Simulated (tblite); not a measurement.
Geometry relaxation of C3H4O3

System: C3H4O3.
Method: GFN2-xTB geometry optimisation, gas phase (tblite 0.8.0).

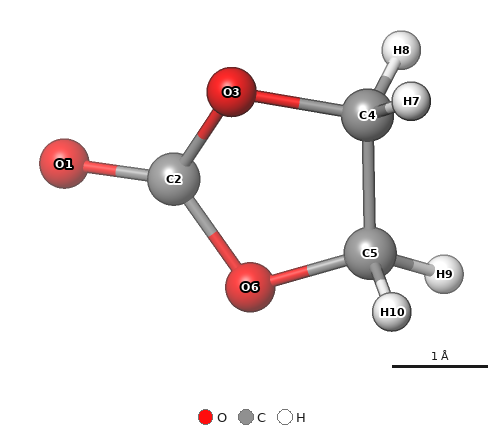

*The structure as given in the input (ball-and-stick view, seen at a tilt; atoms are numbered from 1 in the order of the input).*

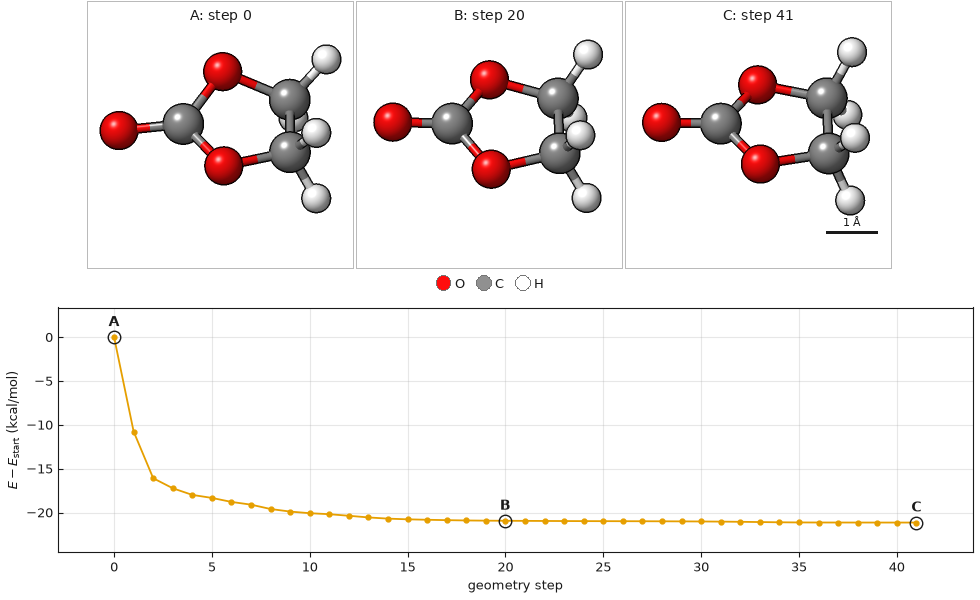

*Frames of the relaxation (ball-and-stick view, seen at a tilt) above the curves, on which the letters mark them (steps are counted from 0).*

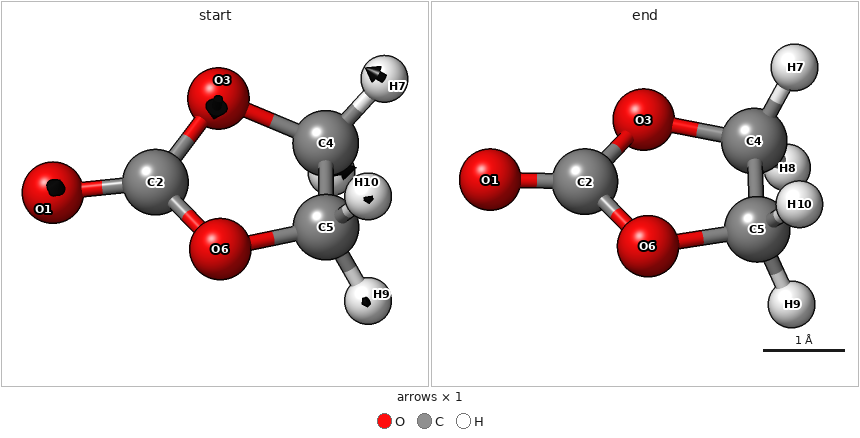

*Before (left) and after (right) the relaxation, at one scale (ball-and-stick view, seen at a tilt). The black arrows give the displacements, at true length.*

The energy falls by 21.1 kcal/mol in 41 geometry steps. Largest force component: 7.4 eV/Å at the start, 0.007 eV/Å at the end. The largest move after the best rigid fit is that of O3, 0.41 Å. Largest moves by element: O 0.41 Å, H 0.33 Å, C 0.03 Å. Among the contacts that change: O1–C2 1.299 → 1.184 Å, C2–O3 1.401 → 1.345 Å, O3–C4 1.456 → 1.414 Å, C4–C5 1.500 → 1.543 Å. Among the angles that change: C2–O3–C4 105.3° → 110.7°, H7–C4–H8 114.1° → 109.5°, C4–C5–O6 108.3° → 103.8°. (Atoms are counted from 1 in the order of the input.)

The input and output of the run follow.

### Input
```
{"job": {"kind": "relax", "xc": "GFN2-xTB", "basis": "xTB"}, "charge": 0, "multiplicity": 1}
O      2.757300    -0.203700    -0.270700
C      1.494300    -0.068000    -0.000800
O      0.652600    -1.084100     0.470800
C     -0.682700    -0.718200     0.019000
C     -0.581300     0.777200    -0.042200
O      0.765600     1.122700    -0.070000
H     -1.405200    -1.016600     0.816200
H     -0.830700    -1.221100    -0.918600
H     -1.115000     1.192100    -0.918700
H     -1.037100     1.228900     0.869900
```

The first line tells a small driver script what to run in tblite; the rest is the geometry in Å.

Launched with:
```bash
OMP_NUM_THREADS=1 python <driver script> task.json out
```

### Output
```
step      E/eV     max force
  0    -561.98930    7.631
  1    -562.45630    7.918
  2    -562.68692    2.412
  3    -562.73658    0.999
  4    -562.76945    0.639
  5    -562.78429    0.740
  6    -562.80414    0.451
  7    -562.81766    0.503
  8    -562.83918    0.760
  9    -562.85188    0.548
 10    -562.85989    0.229
 11    -562.86487    0.227
 12    -562.87259    0.392
 13    -562.88081    0.329
 14    -562.88673    0.209
 15    -562.89016    0.146
 16    -562.89237    0.142
 17    -562.89426    0.136
 18    -562.89581    0.105
 19    -562.89678    0.084
 20    -562.89737    0.070
 21    -562.89782    0.064
 22    -562.89827    0.061
 23    -562.89869    0.046
 24    -562.89902    0.051
 25    -562.89924    0.057
 26    -562.89943    0.051
 27    -562.89966    0.049
 28    -562.89995    0.059
 29    -562.90032    0.066
 30    -562.90079    0.083
 31    -562.90147    0.094
 32    -562.90244    0.100
 33    -562.90367    0.116
 34    -562.90484    0.091
 35    -562.90559    0.045
 36    -562.90588    0.033
 37    -562.90599    0.041
 38    -562.90606    0.022
 39    -562.90612    0.018
 40    -562.90615    0.010
 41    -562.90616    0.010
```

### Trajectory as extended XYZ (Å, eV, eV/Å), 10 of the 42 frames kept, from step=0 to step=41
```
10
Properties=species:S:1:pos:R:3:forces:R:3 step=0 energy=-561.98930
O     2.7573   -0.2037   -0.2707   -7.3900   0.8630   1.6940
C     1.4943   -0.0680   -0.0008    4.6780  -0.4930  -0.3220
O     0.6526   -1.0841    0.4708    0.8180   1.5480  -1.5280
C    -0.6827   -0.7182    0.0190    0.8780  -0.8020   1.8820
C    -0.5813    0.7772   -0.0422   -1.4960   1.4680   0.2050
O     0.7656    1.1227   -0.0700    1.8520  -2.1290  -0.5600
H    -1.4052   -1.0166    0.8162    0.4810  -0.1770  -0.7350
H    -0.8307   -1.2211   -0.9186   -0.3720  -0.1840  -0.4460
H    -1.1150    1.1921   -0.9187    0.3350  -0.0300   0.1920
H    -1.0371    1.2289    0.8699    0.2160  -0.0640  -0.3820
10
Properties=species:S:1:pos:R:3:forces:R:3 step=5 energy=-562.78429
O     2.6354   -0.1854   -0.2182    0.7210   0.0330   0.1630
C     1.4886   -0.0686    0.0168   -0.4260   0.0330   0.0260
O     0.6801   -1.0727    0.4146   -0.1340  -0.1120  -0.1010
C    -0.6421   -0.7300    0.0534   -0.1770  -0.0210   0.0350
C    -0.5919    0.8014   -0.0348   -0.1730   0.0520  -0.0020
O     0.7922    1.0756   -0.1158   -0.0820   0.0450  -0.1560
H    -1.3714   -1.0495    0.7976    0.2000  -0.2460   0.0960
H    -0.8533   -1.2123   -0.9067   -0.1570   0.0580  -0.0440
H    -1.0957    1.2000   -0.9191    0.0620   0.0090   0.0290
H    -1.0241    1.2507    0.8671    0.1660   0.1490  -0.0460
10
Properties=species:S:1:pos:R:3:forces:R:3 step=9 energy=-562.85188
O     2.6588   -0.1538   -0.1102   -0.3980   0.0520   0.1850
C     1.4788   -0.0707    0.0119    0.5460  -0.0280  -0.0440
O     0.6696   -1.0937    0.3488    0.1170   0.1180  -0.1370
C    -0.6659   -0.7329    0.0562    0.0250  -0.0420  -0.0490
C    -0.6102    0.8045   -0.0340    0.1450  -0.0480  -0.0630
O     0.7750    1.0576   -0.1845    0.1330  -0.0840   0.0900
H    -1.3073   -1.1427    0.8321   -0.0990   0.1330   0.1030
H    -0.9198   -1.1854   -0.9071   -0.1750   0.0040  -0.0620
H    -1.0865    1.2125   -0.9228   -0.3000  -0.0360  -0.0040
H    -0.9748    1.3138    0.8646    0.0050  -0.0700  -0.0190
10
Properties=species:S:1:pos:R:3:forces:R:3 step=14 energy=-562.88673
O     2.6809   -0.1326   -0.0110    0.0740   0.0130   0.0310
C     1.5000   -0.0691    0.0140   -0.1080   0.0040   0.0270
O     0.6844   -1.1097    0.2712   -0.0790  -0.0180  -0.1090
C    -0.6634   -0.7398    0.0447   -0.0490   0.0650  -0.0460
C    -0.5947    0.7998   -0.0523   -0.1030  -0.0140   0.0470
O     0.7902    1.0532   -0.2065   -0.0900  -0.0200  -0.0710
H    -1.2842   -1.1285    0.8589    0.1190   0.1630  -0.0560
H    -1.0027   -1.1725   -0.9063    0.0540  -0.0600   0.0940
H    -1.1503    1.1963   -0.9087    0.1800  -0.0500   0.0160
H    -0.9424    1.3122    0.8509    0.0020  -0.0830   0.0680
10
Properties=species:S:1:pos:R:3:forces:R:3 step=18 energy=-562.89581
O     2.6806   -0.1230    0.0242   -0.0830   0.0180   0.0150
C     1.4973   -0.0682    0.0154    0.0480   0.0020  -0.0500
O     0.6822   -1.1166    0.2323    0.0320  -0.0050   0.0020
C    -0.6648   -0.7347    0.0352    0.0010  -0.0590   0.0080
C    -0.5970    0.7971   -0.0517    0.0390   0.0230  -0.0360
O     0.7847    1.0495   -0.2220    0.0420   0.0380   0.0400
H    -1.2641   -1.1015    0.8659   -0.0330  -0.0140   0.0990
H    -1.0216   -1.1810   -0.8971   -0.0370  -0.0480  -0.0440
H    -1.1441    1.1894   -0.9082    0.0090   0.0810  -0.0520
H    -0.9353    1.2984    0.8609   -0.0180  -0.0370   0.0190
10
Properties=species:S:1:pos:R:3:forces:R:3 step=23 energy=-562.89869
O     2.6783   -0.1175    0.0363    0.0290  -0.0070  -0.0230
C     1.4961   -0.0662    0.0114    0.0260  -0.0030   0.0380
O     0.6835   -1.1196    0.2160   -0.0080   0.0270  -0.0230
C    -0.6665   -0.7398    0.0330   -0.0110   0.0370  -0.0150
C    -0.5950    0.7970   -0.0585   -0.0190  -0.0160   0.0080
O     0.7865    1.0540   -0.2177   -0.0130  -0.0370   0.0220
H    -1.2573   -1.0932    0.8808    0.0340  -0.0020  -0.0270
H    -1.0360   -1.1936   -0.8932   -0.0220  -0.0100   0.0350
H    -1.1352    1.2048   -0.9146    0.0150  -0.0020   0.0040
H    -0.9366    1.2835    0.8613   -0.0300   0.0130  -0.0190
10
Properties=species:S:1:pos:R:3:forces:R:3 step=27 energy=-562.89966
O     2.6812   -0.1169    0.0370    0.0050  -0.0080   0.0030
C     1.4988   -0.0660    0.0148   -0.0340   0.0000  -0.0300
O     0.6840   -1.1195    0.2055    0.0080  -0.0320  -0.0100
C    -0.6674   -0.7383    0.0305    0.0150  -0.0230   0.0100
C    -0.5962    0.7964   -0.0606    0.0140   0.0210   0.0100
O     0.7868    1.0535   -0.2094    0.0120   0.0390   0.0270
H    -1.2483   -1.0918    0.8835    0.0000  -0.0020   0.0230
H    -1.0478   -1.2008   -0.8856   -0.0050   0.0120  -0.0190
H    -1.1285    1.2119   -0.9177    0.0090  -0.0310  -0.0170
H    -0.9448    1.2806    0.8571   -0.0250   0.0250   0.0020
10
Properties=species:S:1:pos:R:3:forces:R:3 step=32 energy=-562.90244
O     2.6832   -0.1224    0.0307   -0.0540   0.0240  -0.0230
C     1.5001   -0.0666    0.0113    0.0720   0.0000   0.0460
O     0.6884   -1.1288    0.1642   -0.0240   0.0720  -0.0560
C    -0.6647   -0.7405    0.0306   -0.0380   0.0430   0.0180
C    -0.5947    0.8011   -0.0575   -0.0250  -0.0650  -0.0150
O     0.7917    1.0657   -0.1578   -0.0370  -0.0860   0.0360
H    -1.2197   -1.0906    0.9034    0.0020   0.0010   0.0150
H    -1.0796   -1.2066   -0.8711    0.0340   0.0780   0.0330
H    -1.0977    1.2054   -0.9388    0.0190  -0.0240  -0.0100
H    -0.9891    1.2926    0.8400    0.0500  -0.0440  -0.0450
10
Properties=species:S:1:pos:R:3:forces:R:3 step=36 energy=-562.90588
O     2.6848   -0.1217    0.0311    0.0040   0.0170  -0.0070
C     1.5024   -0.0666    0.0129   -0.0180  -0.0100   0.0020
O     0.6904   -1.1367    0.0758   -0.0060   0.0070   0.0290
C    -0.6662   -0.7398    0.0347    0.0090  -0.0090  -0.0070
C    -0.5961    0.7983   -0.0586    0.0090   0.0200  -0.0060
O     0.7916    1.0720   -0.0736   -0.0040  -0.0120   0.0050
H    -1.1662   -1.0873    0.9433    0.0190   0.0020  -0.0190
H    -1.1351   -1.1996   -0.8395   -0.0270   0.0180   0.0070
H    -1.0436    1.1913   -0.9751    0.0090  -0.0140  -0.0160
H    -1.0443    1.2994    0.8038    0.0050  -0.0210   0.0120
10
Properties=species:S:1:pos:R:3:forces:R:3 step=41 energy=-562.90616
O     2.6845   -0.1200    0.0286    0.0020  -0.0010  -0.0030
C     1.5018   -0.0669    0.0132    0.0060   0.0030   0.0070
O     0.6902   -1.1375    0.0697    0.0030   0.0020  -0.0020
C    -0.6658   -0.7395    0.0345   -0.0010  -0.0010   0.0010
C    -0.5956    0.7986   -0.0591    0.0010  -0.0040   0.0010
O     0.7913    1.0725   -0.0618    0.0010   0.0010  -0.0050
H    -1.1583   -1.0870    0.9463   -0.0060   0.0000   0.0030
H    -1.1445   -1.1968   -0.8353   -0.0040   0.0020  -0.0030
H    -1.0345    1.1884   -0.9814    0.0030  -0.0010  -0.0010
H    -1.0513    1.2975    0.8003   -0.0030  -0.0010   0.0020
```

### Key numbers

| quantity | value |
| --- | --- |
| outcome | converged |
| total energy | −562.9062 eV |
| hardware | 1 CPU thread, shared host |
| peak memory | 0.19 GiB |

The GFN2-xTB geometry optimisation behind this (10 atoms in its input) took 0.17 s on one thread of Arm Neoverse V1. The machine was shared, so the time is rough.
